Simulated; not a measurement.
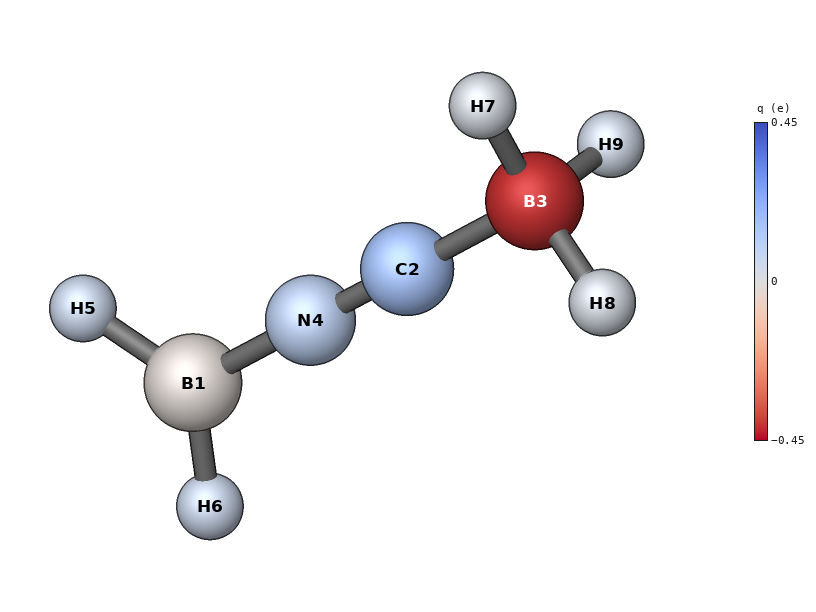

Atoms are coloured by their Mulliken charges. The computed structure is the end point of a PBE0-D4/def2-TZVP optimisation. No frequency run is at hand to confirm it as a minimum. Properties computed with RKS PBE0-D4/def2-TZVP.

Question: Which atom carries the highest charge (most positive or least negative)?

Answer: C2 (0.15 e).

Question: And the lowest?

Answer: B3 (−0.40 e).

List the Mulliken charges.

```csv
atom,value (e)
B1,−0.02
C2,0.15
B3,−0.40
N4,0.09
H5,0.05
H6,0.05
H7,0.02
H8,0.02
H9,0.04
```

Mulliken values depend strongly on the basis set and can even reverse the polarity of a bond.

Cost: the PBE0-D4/def2-TZVP run behind this (9 atoms in its input) took 23 s of wall time on 2 threads of Arm Neoverse V2. The host was shared, so the time is rough. The program was a development build.
